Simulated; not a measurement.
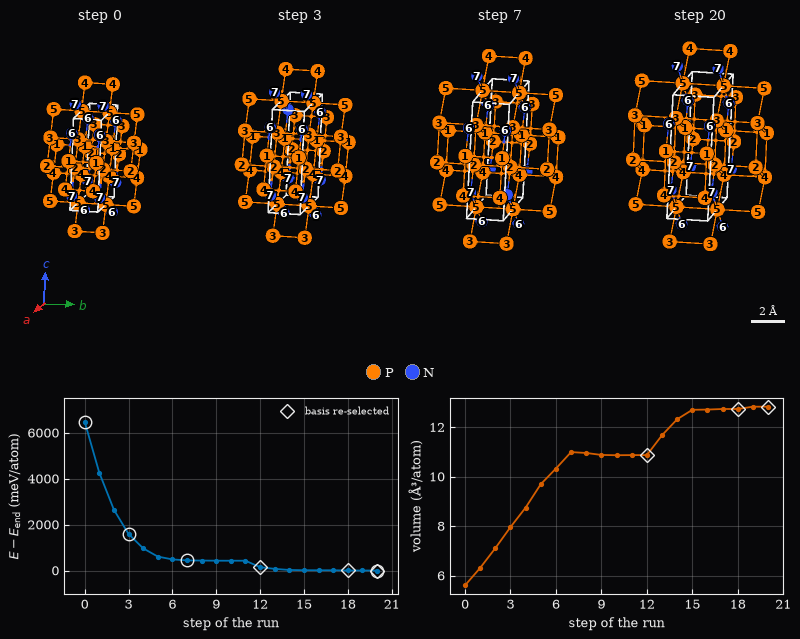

Frames of a relaxation of a crystal of P$_{5}$N$_{2}$ (a generated structure, set up in P2/m) (coarse preliminary run), marked on the history of the run. The picture is a ball-and-stick view of the cell of the calculation, seen slightly off an axis.

Method: DFT PBE, scalar-relativistic, plane waves, PAW.

Input
```yaml
crystal:
  lattice:
    - [3.95547411, 0.0, 0.0]
    - [0.0, 1.76945031, 0.0]
    - [-0.87782697, 0.0, 5.60208629]
  atoms:
    - { symbol: P, position: [0.21417101, 0.0, 0.57069598] }
    - { symbol: P, position: [0.78582899, 0.0, 0.42930402] }
    - { symbol: P, position: [0.64311902, 0.0, 0.71466796] }
    - { symbol: P, position: [0.35688098, 0.0, 0.28533204] }
    - { symbol: P, position: [0.5, 0.0, 0.0] }
    - { symbol: "N", position: [0.073487, 0.0, 0.85241501] }
    - { symbol: "N", position: [0.926513, 0.0, 0.14758499] }
basis:
  ecutwfc: 420
kpoints:
  mp_grid: { grid: [4, 10, 4] }
hamiltonian:
  xc: pbe
scf:
  occupations: { method: gaussian, width: 0.1 }
  lower_state_search: "off"
output:
  forces: true
  stress: true
  eigenvalues: true
relax:
  adjacent_minimum: "off"
  f_tol: 0.04
  max_steps: 70
  cell: { stress_tol: 0.4 }
```

Launched with:
```bash
dft run input.yaml --threads 1 --pin off --max-ram 2560MiB --backend cpu --events-out ev --progress --plain --runs-dir out
```

**Describe the path.**

The largest moves relative to the cell, 0.68 Å, are those of P3 and P4. P4 goes roughly along [−2 0 −1]. By element the largest moves are P 0.68 Å, N 0.65 Å. The volume changes by +128.9 %, with a 3.955 → 4.723 Å (+19.4 %), b 1.769 → 2.591 Å (+46.5 %), c 5.670 → 7.612 Å (+34.2 %), β 98.9° → 105.5°. Among the contacts that change: N6–N7 1.855 → 3.782 Å, P3–P4 2.521 → 4.276 Å, P1–P4 2.520 → 3.764 Å, P1–P3 2.499 → 3.647 Å. Bond angles that change, for instance: P3–N6–P5 178.0° → 134.6°, P5–P3–N6 91.0° → 131.2°, P1–P3–N6 178.8° → 154.4°. The space group stays P2/m (No. 10). The energy falls by 6488 meV per atom in 17 accepted moves (20 points after the start). Largest force component: 11 eV/Å at the start, 0.013 eV/Å at the end. Pressure: 552.65 GPa at the start and 0.20 GPa at the end. The SCF was repeated 3 times at an unchanged geometry on a basis and grid sized afresh for the cell, which shifted the energy by 281 meV per atom at most. Cost: 3.5 min on 1 thread of Arm Neoverse N1, with other jobs on the host, peak memory 0.4 GiB. Energy changes below include the shifts from bases selected anew. From step 0 to 3: P atoms move most (0.14 Å), volume +42.0 %, energy −4894 meV per atom. From step 3 to 7: N atoms move most (0.47 Å), volume +38.1 %, energy −1155 meV per atom. From step 7 to 20: P atoms move most (0.17 Å), volume +16.7 %, energy −439 meV per atom.

```tsv
step	E − E(0), meV/atom	largest force component, eV/Å	pressure, GPa	volume, Å³/atom	note
0	0.00	10.8666	552.65	5.601	
1	-2223.44	7.7649	358.90	6.308	
2	-3839.11	4.9949	221.33	7.105	
3	-4894.18	2.9376	130.09	7.956	
4	-5521.61	1.4353	75.26	8.746	
5	-5880.66	0.9420	32.07	9.692	
6	-6004.46	0.8164	13.28	10.325	
7	-6049.36	0.3699	-3.28	10.989	
8	-6054.62	0.5187	-0.31	10.953	
9	-6061.25	0.0728	-0.13	10.874	
10	-6062.01	0.0494	0.09	10.862	
11	-6062.05	0.0151	0.01	10.867	
12	-6343.24	0.1226	18.02	10.867	same geometry, new basis
13	-6417.35	0.2721	7.29	11.670	
14	-6465.06	0.2233	2.75	12.316	
15	-6475.90	0.3160	1.37	12.698	
16	-6478.12	0.0578	0.23	12.707	
17	-6478.24	0.0384	0.06	12.731	
18	-6487.58	0.0385	0.69	12.731	same geometry, new basis
19	-6487.92	0.0134	0.20	12.824	
20	-6488.06	0.0135	0.20	12.824	same geometry, new basis
```

Limits of the set-up: the k-point mesh may be coarse for a cell with partly filled bands.
